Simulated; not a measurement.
**Geometry relaxation of Si$_{8}$O (part 1 of 3)**

System: Si$_{8}$O (slab, 9 atoms in the cell).
Method: DFT PBE+D3(BJ), scalar-relativistic, plane waves, PAW, PAW set soft_1, spin-polarised.

The input holds or restrains some coordinates. Forces given for the steps count only the free coordinates. Figures and captions count atoms from 1; the log counts them from 0 in places.

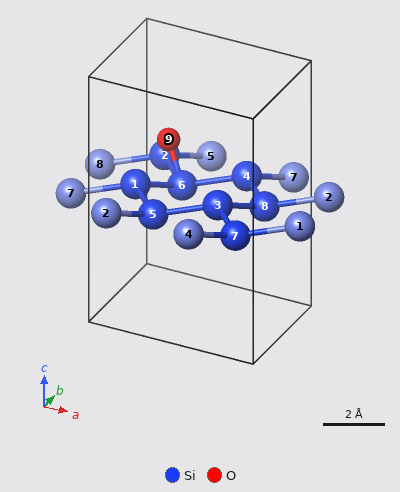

Fig. 1: The starting structure (ball-and-stick view of the cell of the calculation, with the vacuum cut short, seen slightly off an axis; neighbours outside the cell are drawn fainter; atoms are numbered from 1 in the order of the input). An atom can appear more than once, as a periodic image.

**The input**
```yaml
crystal:
  lattice:
    - [7.6950509495, 0.0, 0.0]
    - [-3.8475254748, 6.6641096057, 0.0]
    - [0.0, 0.0, 15.9707979143]
  atoms:
    - { symbol: Si, position: [0.1666666667, 0.3333333333, 0.279935789] }
    - { symbol: Si, position: [0.1666666667, 0.8333333333, 0.279935789] }
    - { symbol: Si, position: [0.6666666667, 0.3333333333, 0.279935789] }
    - { symbol: Si, position: [0.6666666667, 0.8333333333, 0.279935789] }
    - { symbol: Si, position: [0.3333333333, 0.1666666667, 0.2504571169] }
    - { symbol: Si, position: [0.3333333333, 0.6666666667, 0.2504571169] }
    - { symbol: Si, position: [0.8333333333, 0.1666666667, 0.2504571169] }
    - { symbol: Si, position: [0.8333333333, 0.6666666667, 0.2504571169] }
    - { symbol: O, position: [0.25, 0.6666666667, 0.3420194561], spin: 2.0 }
basis:
  ecutwfc: 420
kpoints:
  mp_grid: { grid: [6, 6, 1] }
hamiltonian:
  xc: pbe
  pseudopotentials: { kind: paw, paw: { folder: soft_1 } }
  dispersion: d3bj
scf:
  occupations: { method: gaussian, width: 0.1 }
output:
  forces: true
  eigenvalues: true
  populations: true
magnetization:
  spin_polarized: true
relax:
  adjacent_minimum: "off"
  f_tol: 0.025
  max_steps: 16
  constraints: [{ sites: [0, 1, 2, 3, 4, 5, 6, 7] }, { sites: [8], fix: xy }]
efield:
  axis: 3
  dipole_correction: true
  ramp_width: 0.04
```

Launch command:
```bash
dft run input.yaml --threads 1 --pin off --max-ram 3072MiB --backend cpu --events-out ev --progress --plain --runs-dir out
```

**Output**
```
Engine: dft, aarch64-unknown-linux-gnu
Pseudopotentials: kind: paw
Pseudopotential: Si, paw, valence charge 4, recommended cutoff 420 eV (normal), [file]
Pseudopotential: O, paw, valence charge 6, recommended cutoff 420 eV (normal), [file]
Functional definition: PBE
  parameter kappa = 0.804
  parameter beta = 0.06672455060314922
  exchange = pbe_x(kappa = kappa, mu = beta*pi^2/3)
  correlation = pbe_c(beta = beta)
Crystal: 9 atoms, lattice volume = 818.993 Å³
Basis set: ecut = 420 eV, 15995 PW (Γ), exchange–correlation on 108×108×216 points (8 copies of the dense FFT grid, shifted against one another)
Bands: 29, of which v1, the nominal top of the filled ones, is band 19 counted from 1 (18 counted from 0)
Symmetry: 1 space group operations
k-points: 20 of 36 (time reversal used)
Non-local potential: Si, projectors of the file, l = 0: 2, l = 1: 2, l = 2: 1
Non-local potential: O, projectors of the file, l = 0: 2, l = 1: 2, l = 2: 1
PAW form: soft (Blöchl's): semilocal exchange-correlation on the pseudo side does not see the compensation charge
PAW one-centre angular grid: Si, 110 points (default); XC on 64 Gauss nodes
PAW one-centre angular grid: O, 110 points (default); XC on 64 Gauss nodes
Initial density: superposition of atomic densities (neutral atoms: chi_scale 0, normalization atom)
Starting moments: Σ|m| = 2 μB on 1 of 9 sites
Initial wavefunctions: pseudopotential atomic-orbital guess
Functional: x = pbe(κ = 0.804, μ = 0.2195149727645171), c = pbe(β = 0.06672455060314922)
SCF iter   1: F=—  HF=-5650.811914 eV  |F-HF|=—  |Δ(HF+E_count)|=         —  Δρ=3.38e-2 (↑1.26e-2 ↓3.38e-2)  dr2=1.15e1  dr2_m=2.66e0  M=0.032 μB ∫|m|=0.496 μB  β_m=0.30  ethr=3.10e-3  p=-0.000 e·Å  D=-4.30e-9 V/Å  ΔV_dip=0.00 eV  dr2_dipole=5.76e-2  V_vac-E_F(+/−)=6.34/6.34 eV  ⟨swp⟩=15.3  Hψ=9908  notcnv=0
efield: sawtooth ramp at fractional position 0.7762 (placed from the atoms, in the widest stretch of the axis that holds none; the zero of the levels goes with the place), width 0.0400; the density the first Hamiltonian is built on has a dipole p = -0.000 e·Å; the dipole correction subtracts the counter field D = -4.30e-9 V/Å, which shifts the + side's vacuum level by +0.00 eV against the − side's; the planar-averaged density in the ramp window peaks in size at 1.1e-7 e/Å³
preconditioner: auto → Resta (q_TF=auto, 1.635 Å⁻¹)  ε∞=2.0  [insulator: Δε(μ)=0.098 eV  Ē_g=7.952 eV  σ=0.100 eV  W_gap=0.50  n_scr=56 (ndim 8)  ℏωp=7.8 eV  f_vac=0.640  D(μ)=0.70/eV (n_scr^D=2)  ε∞_Penn≈2.0  vacuum switching on, ρ_ref=4.6e-3 e/Å³]
spin=Collinear: Resta preconditioning applied to the charge; magnetization (m = ρ↑ − ρ↓) channel mixes plain (no charge-response kernel on spin).
SCF iter   2: F=—  HF=-5648.995990 eV  |F-HF|=—  |Δ(HF+E_count)|=    1.82e0  Δρ=1.59e-2 (↑1.59e-2 ↓1.45e-2)  dr2=2.03e0  dr2_m=1.25e0  M=0.049 μB ∫|m|=0.549 μB  β_m=0.30  ethr=3.10e-3  p=-0.120 e·Å  D=-2.66e-2 V/Å  ΔV_dip=0.42 eV  dr2_dipole=5.69e-3  V_vac-E_F(+/−)=6.05/5.62 eV  ⟨swp⟩=4.3  Hψ=3211  notcnv=0  defer=100  κ⁻¹=1.0e0(r=1)
preconditioner: auto → LDOS  [metal: Δε(μ)=0.026 eV  Ē_g=7.502 eV  σ=0.100 eV  W_gap=0.15  n_scr=56 (ndim 8)  ℏωp=7.8 eV  f_vac=0.645  D(μ)=0.80/eV (n_scr^D=2)]
spin=Collinear: LDOS preconditioning applied to the charge; magnetization (m = ρ↑ − ρ↓) channel mixes plain (no charge-response kernel on spin).
SCF iter   3: F=—  HF=-5648.840680 eV  |F-HF|=—  |Δ(HF+E_count)|=   1.55e-1  Δρ=1.19e-2 (↑1.19e-2 ↓1.03e-2)  dr2=7.46e-1  dr2_m=7.35e-1  M=0.034 μB ∫|m|=0.457 μB  β_m=0.30  ethr=3.10e-3  p=-0.104 e·Å  D=-2.30e-2 V/Å  ΔV_dip=0.37 eV  dr2_dipole=1.48e-3  V_vac-E_F(+/−)=5.67/5.30 eV  ⟨swp⟩=2.0  Hψ=1536  notcnv=0  defer=91  κ⁻¹=3.9e-2(r=2)
SCF iter   4: F=—  HF=-5648.805115 eV  |F-HF|=—  |Δ(HF+E_count)|=   3.56e-2  Δρ=8.01e-3 (↑8.01e-3 ↓7.22e-3)  dr2=3.47e-2  dr2_m=4.27e-1  M=0.023 μB ∫|m|=0.381 μB  β_m=0.30  ethr=1.96e-3  p=-0.089 e·Å  D=-1.98e-2 V/Å  ΔV_dip=0.32 eV  dr2_dipole=8.81e-5  V_vac-E_F(+/−)=5.13/4.82 eV  ⟨swp⟩=3.7  Hψ=2158  notcnv=0  defer=97  κ⁻¹=5.9e-4(r=3)
SCF iter   5: F=—  HF=-5648.885568 eV  |F-HF|=—  |Δ(HF+E_count)|=   8.05e-2  Δρ=6.18e-3 (↑5.52e-3 ↓6.18e-3)  dr2=1.31e-2  dr2_m=2.55e-1  M=0.018 μB ∫|m|=0.320 μB  β_m=0.30  ethr=9.12e-5  p=-0.098 e·Å  D=-2.17e-2 V/Å  ΔV_dip=0.35 eV  dr2_dipole=4.04e-7  V_vac-E_F(+/−)=5.18/4.83 eV  ⟨swp⟩=2.4  Hψ=2227  notcnv=0  defer=92  κ⁻¹=2.1e-4(r=4)
SCF iter   6: F=—  HF=-5648.932619 eV  |F-HF|=—  |Δ(HF+E_count)|=   4.71e-2  Δρ=4.70e-3 (↑4.70e-3 ↓4.27e-3)  dr2=3.04e-3  dr2_m=1.51e-1  M=0.013 μB ∫|m|=0.274 μB  β_m=0.30  ethr=3.45e-5  p=-0.098 e·Å  D=-2.16e-2 V/Å  ΔV_dip=0.35 eV  dr2_dipole=2.61e-5  V_vac-E_F(+/−)=5.11/4.77 eV  ⟨swp⟩=2.1  Hψ=1893  notcnv=0  defer=86  κ⁻¹=9.5e-5(r=5)
SCF iter   7: F=—  HF=-5648.959632 eV  |F-HF|=—  |Δ(HF+E_count)|=   2.70e-2  Δρ=3.55e-3 (↑3.44e-3 ↓3.55e-3)  dr2=2.33e-4  dr2_m=9.16e-2  M=0.011 μB ∫|m|=0.234 μB  β_m=0.31  ethr=7.99e-6  p=-0.095 e·Å  D=-2.11e-2 V/Å  ΔV_dip=0.34 eV  dr2_dipole=2.90e-6  V_vac-E_F(+/−)=5.12/4.78 eV  ⟨swp⟩=2.3  Hψ=1824  notcnv=0  defer=86
Mixer restart at iter 7: flushing history
spin-set hold released at iteration 7 (site moments contracting): the magnetisation degrees of freedom join the quasi-Newton model from the next iteration; the mixer history was flushed
SCF iter   8: F=—  HF=-5648.976486 eV  |F-HF|=—  |Δ(HF+E_count)|=   1.69e-2  Δρ=2.73e-3 (↑2.65e-3 ↓2.73e-3)  dr2=1.26e-4  dr2_m=5.43e-2  M=0.008 μB ∫|m|=0.200 μB  β_m=0.64  ethr=6.14e-7  p=-0.096 e·Å  D=-2.11e-2 V/Å  ΔV_dip=0.34 eV  dr2_dipole=1.07e-6  V_vac-E_F(+/−)=5.12/4.78 eV  ⟨swp⟩=3.2  Hψ=2451  notcnv=0  defer=86
density mixer auto → msr1: a metal under ldos (density of states about μ 0.45 of a free-electron gas's, 56 screened modes)
SCF iter   9: F=—  HF=-5649.001529 eV  |F-HF|=—  |Δ(HF+E_count)|=   2.50e-2  Δρ=1.95e-4 (↑1.95e-4 ↓1.61e-4)  dr2=3.28e-5  dr2_m=2.35e-4  M=-0.000 μB ∫|m|=0.073 μB  β_m=0.82  ethr=3.30e-7  p=-0.096 e·Å  D=-2.12e-2 V/Å  ΔV_dip=0.34 eV  dr2_dipole=1.50e-8  V_vac-E_F(+/−)=5.11/4.77 eV  ⟨swp⟩=4.0  Hψ=3222  notcnv=0  defer=90
SCF iter  10: F=—  HF=-5649.001970 eV  |F-HF|=—  |Δ(HF+E_count)|=   4.41e-4  Δρ=8.45e-5 (↑5.70e-5 ↓8.45e-5)  dr2=2.95e-5  dr2_m=3.51e-5  M=-0.000 μB ∫|m|=0.050 μB  β_m=0.91  ethr=4.11e-8  p=-0.096 e·Å  D=-2.13e-2 V/Å  ΔV_dip=0.34 eV  dr2_dipole=4.69e-7  V_vac-E_F(+/−)=5.11/4.77 eV  ⟨swp⟩=20.7  Hψ=10119  notcnv=0
SCF iter  11: F=—  HF=-5649.002066 eV  |F-HF|=—  |Δ(HF+E_count)|=   9.60e-5  Δρ=4.83e-5 (↑4.83e-5 ↓3.12e-5)  dr2=6.95e-5  dr2_m=6.63e-6  M=-0.000 μB ∫|m|=0.034 μB  β_m=0.76  ethr=7.77e-8  p=-0.095 e·Å  D=-2.10e-2 V/Å  ΔV_dip=0.34 eV  dr2_dipole=1.93e-6  V_vac-E_F(+/−)=5.11/4.77 eV  ⟨swp⟩=3.2  Hψ=2440  notcnv=0
SCF iter  12: F=—  HF=-5649.002072 eV  |F-HF|=—  |Δ(HF+E_count)|=   5.58e-6  Δρ=2.10e-5 (↑2.10e-5 ↓2.09e-5)  dr2=1.70e-6  dr2_m=3.18e-6  M=-0.000 μB ∫|m|=0.028 μB  β_m=0.88  ethr=4.11e-8  p=-0.096 e·Å  D=-2.12e-2 V/Å  ΔV_dip=0.34 eV  dr2_dipole=7.99e-8  V_vac-E_F(+/−)=5.11/4.77 eV  ⟨swp⟩=7.8  Hψ=6420  notcnv=0
SCF iter  13: F=—  HF=-5649.002088 eV  |F-HF|=—  |Δ(HF+E_count)|=   1.64e-5  Δρ=1.49e-5 (↑1.49e-5 ↓1.49e-5)  dr2=1.16e-6  dr2_m=1.45e-6  M=-0.000 μB ∫|m|=0.020 μB  β_m=0.94  ethr=4.48e-9  p=-0.096 e·Å  D=-2.12e-2 V/Å  ΔV_dip=0.34 eV  dr2_dipole=3.41e-8  V_vac-E_F(+/−)=5.11/4.77 eV  ⟨swp⟩=7.6  Hψ=5469  notcnv=0
SCF iter  14: F=—  HF=-5649.002102 eV  |F-HF|=—  |Δ(HF+E_count)|=   1.44e-5  Δρ=5.57e-6 (↑5.50e-6 ↓5.57e-6)  dr2=3.85e-7  dr2_m=1.95e-7  M=-0.000 μB ∫|m|=0.006 μB  β_m=0.97  ethr=3.04e-9  p=-0.096 e·Å  D=-2.12e-2 V/Å  ΔV_dip=0.34 eV  dr2_dipole=2.22e-10  V_vac-E_F(+/−)=5.11/4.77 eV  ⟨swp⟩=8.8  Hψ=5648  notcnv=0
SCF iter  15: F=—  HF=-5649.002104 eV  |F-HF|=—  |Δ(HF+E_count)|=   1.53e-6  Δρ=2.88e-6 (↑2.88e-6 ↓2.64e-6)  dr2=2.42e-7  dr2_m=4.34e-8  M=-0.000 μB ∫|m|=0.002 μB  β_m=0.91  ethr=1.01e-9  p=-0.096 e·Å  D=-2.12e-2 V/Å  ΔV_dip=0.34 eV  dr2_dipole=1.72e-9  V_vac-E_F(+/−)=5.11/4.77 eV  ⟨swp⟩=6.6  Hψ=4893  notcnv=0
SCF iter  16: F=-5649.002104 eV  HF=-5649.002104 eV  |F-HF|=8.09e-9  |Δ(HF+E_count)|=   2.59e-7  Δρ=1.04e-6 (↑1.04e-6 ↓9.20e-7)  dr2=2.63e-8  dr2_m=4.95e-9  M=-0.000 μB ∫|m|=0.001 μB  ethr=6.38e-10  p=-0.096 e·Å  D=-2.12e-2 V/Å  ΔV_dip=0.34 eV  dr2_dipole=1.14e-9  V_vac-E_F(+/−)=5.11/4.77 eV  ⟨swp⟩=4.5  Hψ=3552  notcnv=0
WARN: the starting moments were not kept: the SCF closed with an absolute magnetisation of 7.2e-4 μB, where they sum to 2 μB in size (1 site). That is at most 0.1 of that sum. Measured as dr2_m measures the in/out step, that magnetisation stands 1.6e-8 eV from none, at or under the dr2_threshold of 1.6e-5 eV: it is no larger than a step whose dr2_m would equal this threshold. The system may hold no moment; this SCF shows only that its start led to no more than that. To try another start: raise the starting moments (crystal.atoms[].spin, magnetization.per_species, magnetization.initial_magnetization, or on a non-collinear deck that types none of these the spinor_matrix: blocks that start its atoms; where the total moment is fixed, keep their sum and leave initial_magnetization as it is; typed ones take the place of any that the run laid by itself, positive ones on a crystal's lanthanoids without a Hubbard term where scf.initial_density.shell_occupations: [] is typed) or, if the notice of its spin-set hold's release reads "site moments contracting" or "site moments show no strong build", lengthen the hold (scf.mixing.spin_hold: { on: { confirm: 4 } }). Each may lead to a state that holds a moment. A second SCF, from the converged charge density, with the starting moments and any scf.initial_density.shell_occupations laid on it anew, would have followed, and was not run: the deck does not ask for one (magnetization.retry_lost_moments is false, the default). To let it run, set magnetization.retry_lost_moments: true and run the deck again, where that key's refused combinations let it; where memory then withholds it, that run's warning says so.
SCF 1 converged in 16 iterations: F = -5649.002104 eV  dr2 = 2.63e-8
  greatest PAW one-centre occupation: 0.877 electrons in one spin orbital (limit 2), on the O atom at site 8 (counted from 0), in its partial waves of l = 0
relax step   1: F+E_penalty+E_count = -5649.00210422 eV  Δ(F+E_penalty+E_count) = +0.000e0 eV  max|allowed force component| = 2.922e0 eV/Å  Δτ_max = 0.0000 Å  (16 SCF iters, dr2 threshold 1.56e-5 eV, accepted)
Initial density: handed on by an earlier stage of this run
Starting moments: Σ|m| = 2 μB on 1 of 9 sites; this step starts from the density that it was given
Initial wavefunctions: those handed on with the density
iter 1 solved again at ethr=2.92e-5 eV; its pass at ethr=3.10e-3 eV (dr2=1.11e-2 eV) is discarded
SCF iter   1: F=—  HF=-5649.078054 eV  |F-HF|=—  |Δ(HF+E_count)|=         —  Δρ=1.89e-3 (↑1.39e-3 ↓1.89e-3)  dr2=1.22e-2  dr2_m=1.64e-2  M=-0.000 μB ∫|m|=0.023 μB  β_m=0.30  ethr=2.92e-5  p=-0.096 e·Å  D=-2.12e-2 V/Å  ΔV_dip=0.34 eV  dr2_dipole=4.71e-5  V_vac-E_F(+/−)=5.12/4.78 eV  ⟨swp⟩=2.4  Hψ=4262  notcnv=0  defer=86
efield: sawtooth ramp at fractional position 0.7762 (handed on by an earlier solve), width 0.0400; the density the first Hamiltonian is built on has a dipole p = -0.096 e·Å; the dipole correction subtracts the counter field D = -2.12e-2 V/Å, which shifts the + side's vacuum level by +0.34 eV against the − side's; the planar-averaged density in the ramp window peaks in size at 2.1e-7 e/Å³
preconditioner: auto → Resta (q_TF=auto, 1.635 Å⁻¹)  ε∞=2.1  [insulator: Δε(μ)=0.151 eV  Ē_g=7.316 eV  σ=0.100 eV  W_gap=0.71  n_scr=56 (ndim 8)  ℏωp=7.8 eV  f_vac=0.667  D(μ)=0.71/eV (n_scr^D=2)  ε∞_Penn≈2.1  vacuum switching on, ρ_ref=3.9e-3 e/Å³]
spin=Collinear: Resta preconditioning applied to the charge; magnetization (m = ρ↑ − ρ↓) channel mixes plain (no charge-response kernel on spin).
SCF iter   2: F=—  HF=-5649.080771 eV  |F-HF|=—  |Δ(HF+E_count)|=   2.72e-3  Δρ=1.30e-3 (↑9.91e-4 ↓1.30e-3)  dr2=3.62e-3  dr2_m=8.91e-3  M=-0.000 μB ∫|m|=0.018 μB  β_m=0.30  ethr=2.92e-5  p=-0.099 e·Å  D=-2.19e-2 V/Å  ΔV_dip=0.35 eV  dr2_dipole=9.51e-5  V_vac-E_F(+/−)=5.13/4.78 eV  ⟨swp⟩=2.3  Hψ=1762  notcnv=0  defer=86  κ⁻¹=1.0e0(r=1)
density mixer auto → broyden: gapped, with many states about μ (density of states about μ 0.45 of a free-electron gas's, 56 screened modes)
SCF iter   3: F=—  HF=-5649.083672 eV  |F-HF|=—  |Δ(HF+E_count)|=   2.90e-3  Δρ=7.57e-4 (↑6.60e-4 ↓7.57e-4)  dr2=8.90e-4  dr2_m=3.44e-3  M=-0.000 μB ∫|m|=0.013 μB  β_m=0.30  ethr=9.51e-6  p=-0.106 e·Å  D=-2.34e-2 V/Å  ΔV_dip=0.37 eV  dr2_dipole=4.41e-8  V_vac-E_F(+/−)=5.15/4.77 eV  ⟨swp⟩=1.6  Hψ=1430  notcnv=0  defer=86  κ⁻¹=3.5e-1(r=2)
SCF iter   4: F=—  HF=-5649.085716 eV  |F-HF|=—  |Δ(HF+E_count)|=   2.04e-3  Δρ=1.87e-4 (↑1.87e-4 ↓8.58e-5)  dr2=9.98e-5  dr2_m=1.32e-4  M=-0.000 μB ∫|m|=0.005 μB  β_m=0.30  ethr=2.34e-6  p=-0.110 e·Å  D=-2.43e-2 V/Å  ΔV_dip=0.39 eV  dr2_dipole=2.95e-6  V_vac-E_F(+/−)=5.16/4.77 eV  ⟨swp⟩=2.0  Hψ=1738  notcnv=0  defer=86  κ⁻¹=1.1e-2(r=3)
iter 5 did not close the SCF: its close was put off for a magnetic moment that had not settled (scf_convergence_deferred on its scf_iter line)
SCF iter   5: F=-5649.085751 eV  HF=-5649.085759 eV  |F-HF|=7.41e-6  |Δ(HF+E_count)|=   4.24e-5  Δρ=6.67e-5 (↑6.67e-5 ↓2.87e-5)  dr2=2.15e-5  dr2_m=1.32e-5  M=-0.000 μB ∫|m|=0.004 μB  β_m=0.30  ethr=2.63e-7  p=-0.109 e·Å  D=-2.40e-2 V/Å  ΔV_dip=0.38 eV  dr2_dipole=9.73e-9  V_vac-E_F(+/−)=5.16/4.77 eV  ⟨swp⟩=14.3  Hψ=6662  notcnv=0  κ⁻¹=1.7e-3(r=4)
iter 6 did not close the SCF: its close was put off for a magnetic moment that had not settled (scf_convergence_deferred on its scf_iter line)
SCF iter   6: F=-5649.085758 eV  HF=-5649.085758 eV  |F-HF|=7.49e-8  |Δ(HF+E_count)|=   3.19e-7  Δρ=1.05e-5 (↑1.04e-5 ↓1.05e-5)  dr2=1.41e-6  dr2_m=4.22e-7  M=-0.000 μB ∫|m|=0.003 μB  β_m=0.37  ethr=5.67e-8  p=-0.109 e·Å  D=-2.40e-2 V/Å  ΔV_dip=0.38 eV  dr2_dipole=2.32e-8  V_vac-E_F(+/−)=5.16/4.77 eV  ⟨swp⟩=3.9  Hψ=4578  notcnv=0  κ⁻¹=1.9e-4(r=5)
iter 7 did not close the SCF: its close was put off for a magnetic moment that had not settled (scf_convergence_deferred on its scf_iter line)
SCF iter   7: F=-5649.085759 eV  HF=-5649.085759 eV  |F-HF|=1.59e-7  |Δ(HF+E_count)|=   2.95e-7  Δρ=6.18e-6 (↑4.12e-6 ↓6.18e-6)  dr2=2.54e-7  dr2_m=8.20e-8  M=-0.000 μB ∫|m|=0.002 μB  β_m=0.50  ethr=3.71e-9  p=-0.109 e·Å  D=-2.40e-2 V/Å  ΔV_dip=0.38 eV  dr2_dipole=3.75e-10  V_vac-E_F(+/−)=5.16/4.77 eV  ⟨swp⟩=1.3  Hψ=3190  notcnv=0  κ⁻¹=1.1e-5(r=6)
SCF iter   8: F=-5649.085759 eV  HF=-5649.085759 eV  |F-HF|=5.41e-9  |Δ(HF+E_count)|=   2.58e-7  Δρ=1.82e-6 (↑1.82e-6 ↓1.70e-6)  dr2=4.82e-8  dr2_m=1.39e-8  M=-0.000 μB ∫|m|=0.002 μB  ethr=6.69e-10  p=-0.109 e·Å  D=-2.40e-2 V/Å  ΔV_dip=0.38 eV  dr2_dipole=4.79e-9  V_vac-E_F(+/−)=5.16/4.77 eV  ⟨swp⟩=2.5  Hψ=3529  notcnv=0
the starting moments were not kept: the SCF closed with an absolute magnetisation of 1.6e-3 μB, where they sum to 2 μB in size (1 site). That is at most 0.1 of that sum. Measured as dr2_m measures the in/out step, that magnetisation stands 9.0e-8 eV from none, at or under the dr2_threshold of 1.0e-4 eV: it is no larger than a step whose dr2_m would equal this threshold.
SCF 2 converged in 8 iterations: F = -5649.085759 eV  dr2 = 4.82e-8
[... from here on the iterations of each SCF are left out, up to the last one ...]
```

Time and hardware: the PBE+D3(BJ) relaxation behind this (9 atoms in its input) took 11 min (wall time) on one thread of Arm Neoverse V1, with a peak memory of 1.3 GiB. The host was shared with other jobs. The program was a development build.
